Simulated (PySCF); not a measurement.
# Br4Si: the cost of one run

Program: PySCF 2.14.0. Level of theory: levels as typed in each script, gas phase, geometry from GFN2-xTB. These are calculated values, not measurements.

### 1 The starting structure

SMILES `Br[Si](Br)(Br)Br`, 5 atoms, charge 0, spin multiplicity 1.

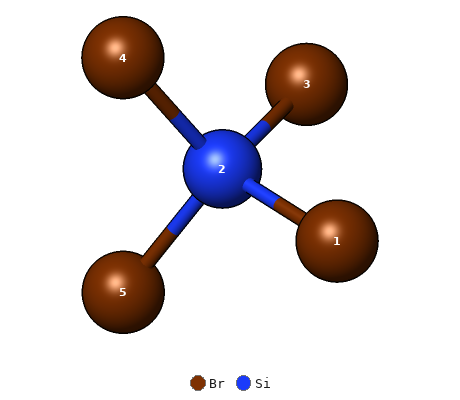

The structure; bromine brown, silicon blue; atoms are numbered from 1 in the order of the file.

Coordinates:

```mol
Br4Si
  3D, bonds by distance, orders not assigned

  5  4  0  0  0  0  0  0  0  0999 V2000
   -1.2757    0.0568    1.8031 Br  0  0
    0.0004    0.0003    0.0002 Si  0  0
   -1.2758   -0.0568   -1.8031 Br  0  0
    1.2756   -1.8032    0.0567 Br  0  0
    1.2758    1.8031   -0.0568 Br  0  0
  1  2  8  0
  2  3  8  0
  2  4  8  0
  2  5  8  0
M  END
```

### 2 Localised orbitals (BP86/def2-svpd)

Contents of input.py:

```python
import numpy as np
from pyscf import gto, scf, dft, lo
from pyscf.data.elements import chemcore

def solve(mol, dm0=None, hcore=None):
    mf = (dft.UKS if mol.spin else dft.RKS)(mol, xc='bp86')
    mf.grids.level = 3
    mf = mf.density_fit(auxbasis='def2-universal-jkfit')
    mf.conv_tol, mf.max_cycle = 1e-8, 80
    if hcore is not None:
        mf.get_hcore = lambda *args: hcore
    mf.kernel(dm0)
    if not mf.converged:
        mf = mf.newton().run(mf.mo_coeff, mf.mo_occ, max_cycle=30)
    assert mf.converged, 'SCF not converged'
    return mf

mol = gto.M(atom='''
Br    -1.27575     0.05680     1.80309
Si     0.00037     0.00031     0.00023
Br    -1.27584    -0.05675    -1.80308
Br     1.27564    -1.80323     0.05672
Br     1.27580     1.80305    -0.05682
''', basis='def2-svpd', charge=0, spin=0, verbose=4)
mf = solve(mol)
occ_all = mf.mo_coeff[:, mf.mo_occ > 0]
occ = occ_all[:, chemcore(mol):]
bo = lo.Boys(mol, occ)
loc = bo.kernel()
for _ in range(5):
    new, stable = bo.stability(return_status=True)
    if stable:
        break
    loc = bo.kernel(new)
fock, s = mf.get_fock(), mf.get_ovlp()
ortho = lo.orth_ao(mol, 'meta_lowdin')
labels = mol.ao_labels(fmt=None)
vir = loc[:, :0]
both = np.hstack([loc, vir])
p = (ortho.T @ s @ both) ** 2
pop = np.array([p[[l[0] == a for l in labels]].sum(0) for a in range(mol.natm)])
spd = np.array([[p[[l[0] == a and l[2][-1] == k for l in labels]].sum(0) for k in 'spd'] for a in range(mol.natm)])
eps = np.einsum('pi,pq,qi->i', both, fock, both)
for i in np.argsort(eps):
    top = np.argsort(-pop[:, i])[:3]
    print('%3d %s %9.4f Eh ' % (i + 1, 'occ' if i < loc.shape[1] else 'vir', eps[i]), '  '.join('%s%d %.3f' % (mol.atom_symbol(a), a + 1, pop[a, i]) for a in top))
np.savez('result.npz', c=both, nocc=loc.shape[1], pop=pop, spd=spd, eps=eps, e=mf.e_tot)
```

On the command line:

```console
OMP_NUM_THREADS=1 python input.py
```

**Question.** How long does this run take on 1 thread of AMD EPYC 9R45 (Zen 5), shared host, and how much memory does it need?

About 16 s, with a peak of 0.68 GiB.
